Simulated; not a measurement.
Po²⁺ (Z = 84, 82 electrons); electrons: [Xe] 4f14 5d10 6s2 6p2 (high spin). The calculation used the in-house radial solver at this level: scalar-relativistic Kohn-Sham, BLYP, spin-polarised, spherical densities, finite nucleus.

```
Z 84
configuration [Hg] 6p2 6p0
relativity scalar-relativistic
functional b88,lyp
spin polarised
nucleus finite rms 5.5628 fm
c 137.035999084
```

Wanted: the radial spin density.

The curve integrates to 2 unpaired electrons, held by 6p (+2). Its largest value, 1.13 electrons/bohr, lies near r = 2.2 bohr. Regions of the opposite sign hold 0.0068 electrons in all, from the polarisation of filled shells.

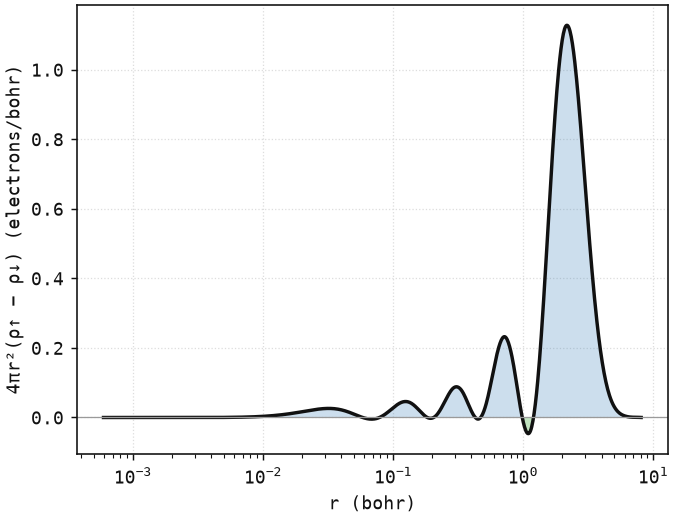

Run time: the run behind this took 0.4 s on one thread (processor not recorded).
